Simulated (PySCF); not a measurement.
NMR shielding calculation, with input and output: C8H18O3

C8H18O3, computed with GIAO PBE0/pcSseg-1 NMR shielding, non-relativistic, gas phase (PySCF 2.14.0).

The geometry comes from this level: GFN2-xTB. Figures and captions count atoms from 1; the log counts them from 0 in places.

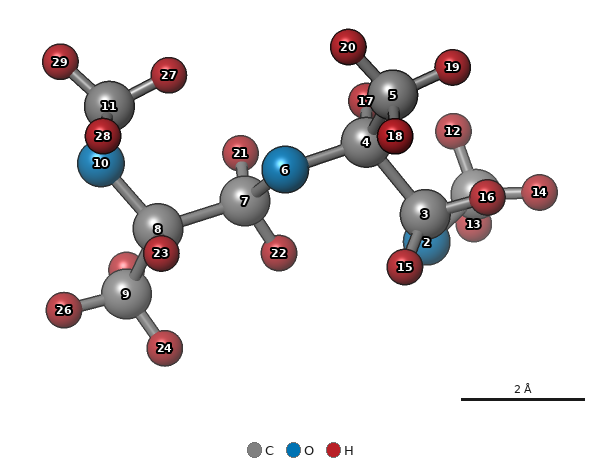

The structure (ball-and-stick view, seen at a tilt; atoms are numbered from 1 in the order of the input).

Results in brief

```csv
quantity,value
outcome,converged
total energy,−540.629061 hartree
HOMO,−6.70 eV
LUMO,1.36 eV
dipole moment,2.61 D
"isotropic shielding, C",101.3 to 165.6 ppm
"isotropic shielding, O",254.2 to 305.7 ppm
"isotropic shielding, H",27.3 to 31.0 ppm
hardware,"1 CPU thread, shared host"
wall time,2.1 min
peak memory,1.4 GiB
```

Input
```
{"job": {"xc": "PBE0", "basis": "pcSseg-1", "kind": "nmr", "pop": false}, "charge": 0, "multiplicity": 1}
C      3.485853    -0.922667    -0.158202
O      2.477155    -0.653386     0.781962
C      2.040235     0.687778     0.802693
C      1.018508     1.050150    -0.297030
C      1.038507     2.549681    -0.576789
O     -0.302732     0.724357     0.086044
C     -0.575372    -0.661858     0.136312
C     -2.034846    -0.876057     0.569558
C     -2.213355    -2.248024     1.211375
O     -2.932774    -0.816730    -0.520808
C     -3.134470     0.472742    -1.042411
H      3.146083    -0.768541    -1.188434
H      3.756472    -1.968225    -0.024953
H      4.366259    -0.291898     0.018760
H      1.561597     0.830159     1.775610
H      2.905399     1.361663     0.732006
H      1.272111     0.497106    -1.217745
H      0.831446     3.093839     0.340501
H      2.006541     2.852501    -0.965896
H      0.269247     2.795365    -1.303524
H     -0.422666    -1.115179    -0.855239
H      0.096357    -1.154895     0.848456
H     -2.285304    -0.082279     1.292187
H     -1.613846    -2.327392     2.113143
H     -1.914092    -3.021302     0.509304
H     -3.260109    -2.395916     1.461199
H     -2.211683     0.897751    -1.446576
H     -3.520044     1.151870    -0.271993
H     -3.870386     0.367340    -1.837991
```

The first line tells a small driver script what to run in PySCF; the rest is the geometry in Å.

Launched with:
```bash
OMP_NUM_THREADS=1 python <driver script> task.json out
```

What the program printed
```
coarse grid: 23112 points
cycle   1  E = -540.3732657545  dE =  1.227e+00  |g| = 9.034e-01  |ddm| = 4.460e+00
cycle   2  E = -540.2155785104  dE =  1.577e-01  |g| = 1.312e+00  |ddm| = 1.905e+00
cycle   3  E = -540.5264732738  dE = -3.109e-01  |g| = 1.173e-01  |ddm| = 1.241e+00
cycle   4  E = -540.5287953806  dE = -2.322e-03  |g| = 4.385e-02  |ddm| = 9.706e-02
cycle   5  E = -540.5292422428  dE = -4.469e-04  |g| = 7.195e-03  |ddm| = 3.580e-02
cycle   6  E = -540.5292500578  dE = -7.815e-06  |g| = 3.692e-03  |ddm| = 7.324e-03
cycle   7  E = -540.5292525214  dE = -2.464e-06  |g| = 4.888e-04  |ddm| = 3.177e-03
final grid: 219984 points
cycle   8  E = -540.6290010631  dE = -6.652e-05  |g| = 1.769e-02  |ddm| = 4.076e-02
cycle   9  E = -540.6289442801  dE =  5.678e-05  |g| = 2.536e-02  |ddm| = 2.600e-02
cycle  10  E = -540.6290601320  dE = -1.159e-04  |g| = 2.110e-03  |ddm| = 1.629e-02
cycle  11  E = -540.6290611087  dE = -9.766e-07  |g| = 1.654e-04  |ddm| = 2.063e-03
cycle  12  E = -540.6290611141  dE = -5.458e-09  |g| = 7.342e-05  |ddm| = 2.274e-04
cycle  13  E = -540.6290611149  dE = -8.081e-10  |g| = 3.760e-05  |ddm| = 8.794e-05
cycle  14  E = -540.6290611152  dE = -2.451e-10  |g| = 4.988e-06  |ddm| = 3.052e-05
```

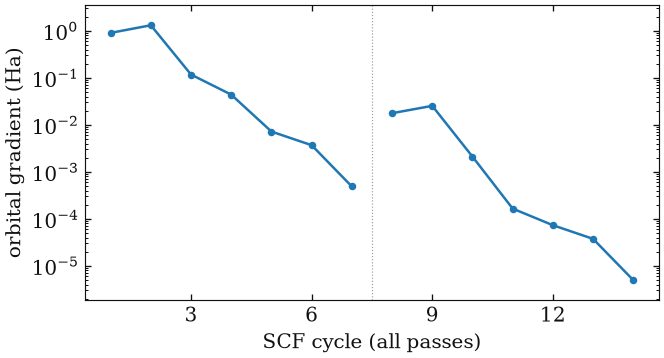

Convergence of the self-consistent field: orbital gradient against the SCF cycle. The dotted line marks the change from a coarse to the final integration grid. The first 7 cycles use a coarse grid, the final grid takes over at cycle 8, and the field converges after 14 cycles in all.

```
converged SCF energy = -540.6290611152

GIAO shielding tensors (ppm)
atom      isotropic    diamagn.    paramagn.     s11        s22        s33       span
  0 C      127.399     244.042    -116.643     91.351    108.348    182.498     91.147
  1 O      305.682     399.674     -93.993    255.677    312.540    348.828     93.151
  2 C      101.341     248.688    -147.347     72.167     90.092    141.764     69.596
  3 C      113.359     245.540    -132.180     89.069     99.818    151.190     62.122
  4 C      165.244     248.397     -83.153    141.537    167.258    186.936     45.399
  5 O      254.152     402.596    -148.444    215.194    228.368    318.895    103.701
  6 C      103.729     250.552    -146.823     72.159     96.276    142.754     70.595
  7 C      105.484     249.314    -143.829     88.323     90.497    137.634     49.312
  8 C      165.557     247.420     -81.863    142.315    167.539    186.818     44.504
  9 O      282.651     394.378    -111.727    238.475    273.827    335.652     97.177
 10 C      126.126     247.028    -120.901     96.548    103.008    178.822     82.273
 11 H       28.133      31.153      -3.019     23.758     27.062     33.581      9.824
 12 H       27.918      28.734      -0.816     23.941     25.427     34.387     10.447
 13 H       28.794      27.789       1.005     24.932     26.264     35.187     10.255
 14 H       27.593      32.711      -5.118     24.650     27.866     30.262      5.612
 15 H       28.559      32.698      -4.139     23.356     30.899     31.422      8.066
 16 H       27.801      34.620      -6.819     25.650     26.844     30.910      5.261
 17 H       30.575      31.112      -0.537     27.436     28.662     35.627      8.191
 18 H       30.997      30.016       0.981     26.413     28.784     37.794     11.381
 19 H       30.368      31.007      -0.639     25.802     29.107     36.196     10.394
 20 H       28.171      35.198      -7.028     25.269     28.321     30.922      5.652
 21 H       27.332      36.499      -9.166     20.254     29.126     32.618     12.365
 22 H       28.220      34.604      -6.384     26.269     28.329     30.060      3.791
 23 H       30.900      30.398       0.503     26.371     29.378     36.952     10.580
 24 H       30.605      30.378       0.227     27.160     29.116     35.539      8.379
 25 H       30.461      28.231       2.230     26.086     28.147     37.150     11.063
 26 H       27.615      33.542      -5.927     21.929     28.829     32.088     10.159
 27 H       28.462      30.582      -2.120     24.744     26.570     34.072      9.328
 28 H       28.048      28.729      -0.681     23.897     25.801     34.446     10.549
```

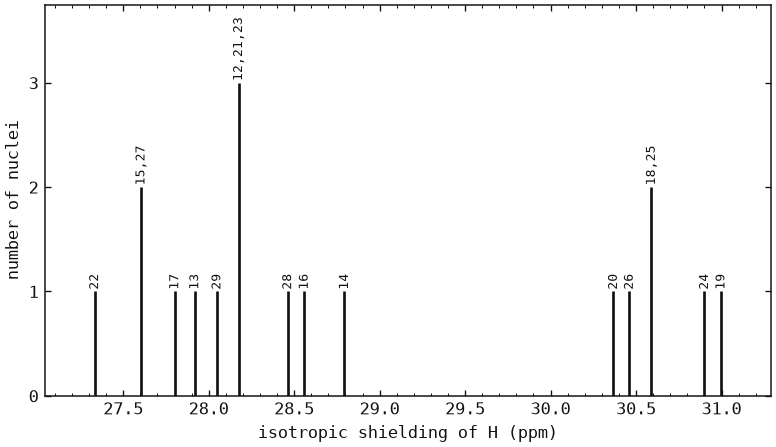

Isotropic shieldings of the hydrogen nuclei in this fixed geometry, labelled by atom number; shielding grows to the right, so chemical shift grows to the left. The least shielded is H22 (27.3 ppm), the most shielded H19 (31.0 ppm).

Hardware: one thread of Arm Neoverse N1. The machine was shared with other jobs.
